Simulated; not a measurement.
# Calculations on CH₉FSSi₃

## 1. Relaxation

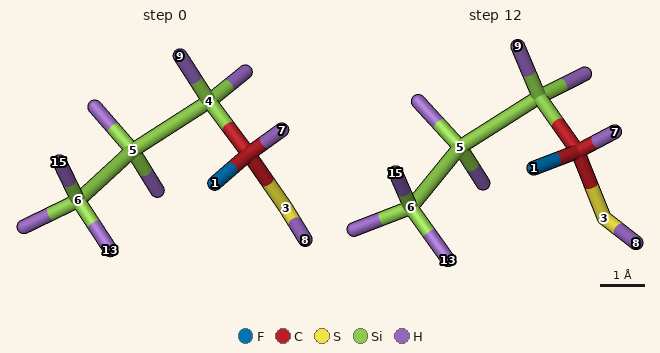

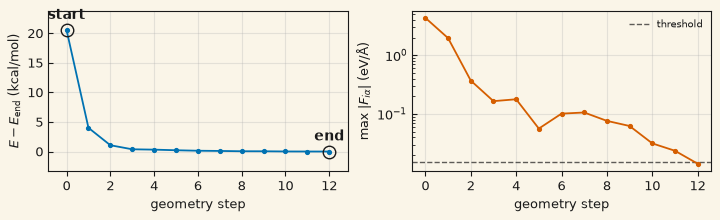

First and last geometry of a relaxation of CH$_{9}$FSSi$_{3}$, with the history of the run. Style: stick. Shown at a tilt.

The run was meant to prepare an end point of a later path (torsion) calculation, from a guessed geometry; whether the relaxed structure still is that end point isn't judged here.

Theory: RKS PBE-D4/6-31G. (no spin polarisation; force threshold 0.015 eV/Å; at most 40 steps)

**What do the curves and the structures tell?**

It converged. The atom that moves furthest after the best rigid fit is the F atom (0.48 Å). Largest moves by element: F 0.48 Å, S 0.37 Å, H 0.36 Å, Si 0.17 Å, C 0.09 Å. Among the contacts that change: C–F 1.326 → 1.465 Å, C–Si 1.829 → 1.953 Å, H–Si 1.422 → 1.516 Å, C–S 1.798 → 1.880 Å. Among the angles between lasting bonds that change: F–C–Si 114.4° → 106.8°, C–Si–H 114.2° → 108.5°, Si–Si–H 106.3° → 111.5°. The energy falls by 20.5 kcal/mol in 12 geometry steps. The largest force component goes from 4.3 to 0.014 eV/Å.

```tsv
step	E − E(0), kcal/mol	largest force component, eV/Å
0	0.00	4.3347
1	-16.54	1.9577
2	-19.48	0.3701
3	-20.17	0.1651
4	-20.23	0.1778
5	-20.33	0.0563
6	-20.41	0.1012
7	-20.45	0.1058
8	-20.50	0.0762
9	-20.50	0.0623
10	-20.53	0.0315
11	-20.54	0.0236
12	-20.55	0.0142
```

## 2. Relaxation

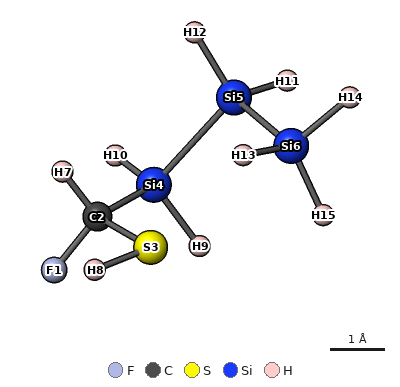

This is the input geometry for a relaxation of CH$_{9}$FSSi$_{3}$. The picture is a ball-and-stick view, seen from a free direction.

The run was meant to prepare an end point of a later path (torsion) calculation, from a guessed geometry; whether the relaxed structure still is that end point isn't judged here.

Theory: RKS PBE-D4/6-31G.

Input file:
```yaml
crystal:
  periodic: [false, false, false]
  atoms:
    - { symbol: F, position_ang: [0.5584, -0.0568, 1.8772] }
    - { symbol: C, position_ang: [1.5659, -0.127, 1.0183] }
    - { symbol: S, position_ang: [1.8598, -1.8751, 0.7165] }
    - { symbol: Si, position_ang: [1.288, 0.774, -0.5495] }
    - { symbol: Si, position_ang: [3.10153, 0.35785, -2.01236] }
    - { symbol: Si, position_ang: [3.37319, -1.92804, -2.15133] }
    - { symbol: H, position_ang: [2.4623, 0.3056, 1.5359] }
    - { symbol: H, position_ang: [1.9267, -2.2096, 2.018] }
    - { symbol: H, position_ang: [0.05638, 0.21574, -1.23049] }
    - { symbol: H, position_ang: [1.13043, 2.17866, -0.3941] }
    - { symbol: H, position_ang: [2.78275, 0.8869, -3.3457] }
    - { symbol: H, position_ang: [4.31222, 1.01335, -1.50457] }
    - { symbol: H, position_ang: [3.87128, -2.50375, -0.9038] }
    - { symbol: H, position_ang: [4.39382, -2.28588, -3.19608] }
    - { symbol: H, position_ang: [2.12155, -2.59418, -2.50271] }
basis:
  gaussian: { orbitals: "6-31G" }
hamiltonian:
  xc: pbe
  dispersion: d4
relax:
  f_tol: 0.015
  max_steps: 40
output:
  orbitals: {}
```

Launched with:
```bash
dft run input.yaml --threads 1 --pin off --max-ram 2048MiB --backend cpu --events-out ev --progress --plain --runs-dir out
```

Question: What does the optimiser find from here?

Answer: Over 6 accepted moves (7 points after the start) the energy falls by 24.4 kcal/mol. The largest force component goes from 4.2 to 0.013 eV/Å. The line search rejected the trial step at point 3 of the run, counted from 0. The largest move after the best rigid fit is that of S3, 0.52 Å. Largest moves by element: S 0.52 Å, F 0.49 Å, H 0.45 Å, Si 0.27 Å, C 0.15 Å. Among the contacts that change: S3–Si6 3.243 → 3.939 Å, F1–C2 1.326 → 1.455 Å, C2–Si4 1.829 → 1.950 Å, Si4–H10 1.422 → 1.514 Å. Bond angles that change, for instance: C2–Si4–H10 114.2° → 106.1°, F1–C2–Si4 114.4° → 108.0°, Si4–Si5–Si6 107.6° → 113.9°. The run took 34 s on 1 thread of Intel(R) Xeon(R) 6975P-C (Granite Rapids) (shared host), peak memory 0.18 GiB.

The structure at the end:

```xyz
15

F     0.4384    0.4023    2.0131
C     1.5024   -0.0799    1.1457
S     1.4070   -1.9536    0.9692
Si    1.2737    0.7492   -0.6046
Si    3.1031    0.2993   -2.0406
Si    3.5495   -2.0099   -2.3353
H     2.4569    0.1861    1.6285
H     1.8808   -2.2664    2.2392
H    -0.0183    0.2061   -1.1723
H     1.1157    2.2331   -0.3494
H     2.7938    0.9323   -3.3853
H     4.3373    0.9964   -1.4966
H     4.2560   -2.5772   -1.1252
H     4.4432   -2.1915   -3.5469
H     2.2647   -2.7745   -2.5644
```

After the run, drawn alike:

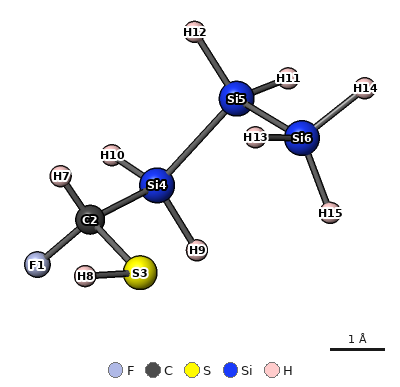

## 3. Path

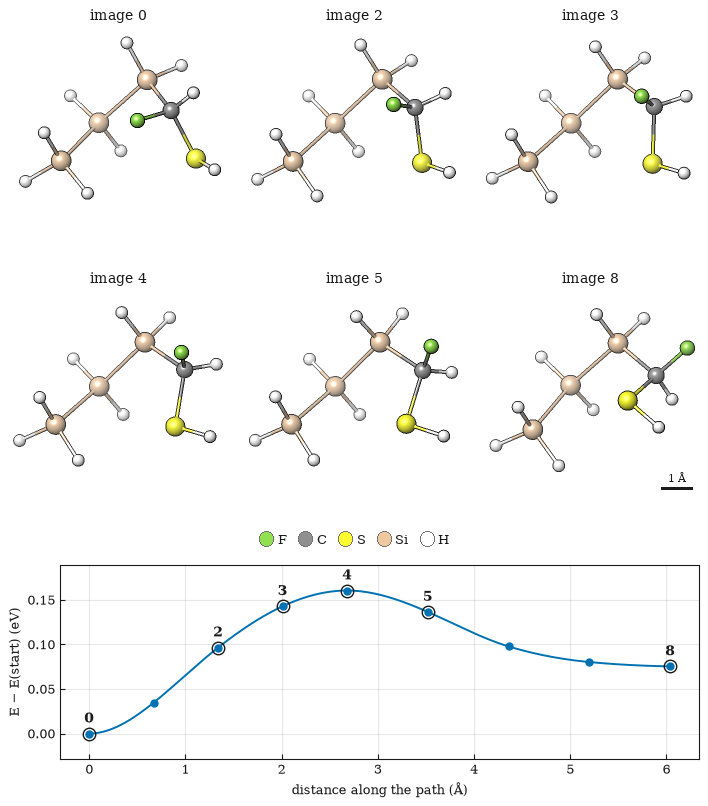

A search for the minimum-energy path of CH9FSSi3 by the nudged elastic band. Images are numbered from 0 (start) to 8 (end). A ball-and-stick model, seen from a free direction.

Computed with RKS PBE-D4/6-31G. Set-up: 7 movable images; climbing image; force threshold 0.03 eV/Å; iteration limit 39; starting path through a guess of the saddle point.

**Read off the barrier and say what moves.**

The highest point, image 4, lies 0.161 eV above the start and 0.085 eV above the end; the end is at +0.075 eV relative to the start. The motion is a rotation about the C–Si bond by about 125°. No bond forms or breaks between the ends. Bond angles that change up to the highest image, for instance: C–Si–Si 107.9° → 115.2°, Si–Si–H 113.9° → 109.7°. The band converged in 15 iterations. The largest component of the band force went from 17 to 0.027 eV/Å. The climbing image converged on the top of the path. Its vibrational analysis gives one imaginary mode (47i cm⁻¹), as a transition state must have.
